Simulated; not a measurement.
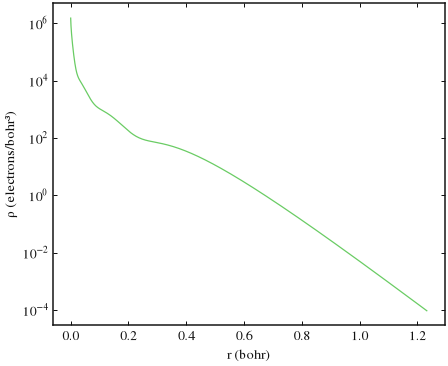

System: Po³⁴⁺ (Z = 84, 50 electrons), configuration [Kr] 4d10 4f4 (open shells shared over both j by 2j + 1). Computed with the in-house radial solver: Dirac Kohn-Sham, PBEsol, spin-unpolarised, spherical densities, point nucleus.

The plot shows the electron density ρ(r) on a logarithmic scale.

Read the plot.

Answer. The density falls from 1.5×10⁶ electrons/bohr³ at the inner end (r = 0.00060 bohr) to 0.001 at r = 1.10 bohr, a common measure of the size of an atom or ion. The steps in the slope mark the shells; the radial density has its minima at 0.021, 0.085 and 0.25 bohr.

The run behind this needed 0.17 s on one thread (processor not recorded).
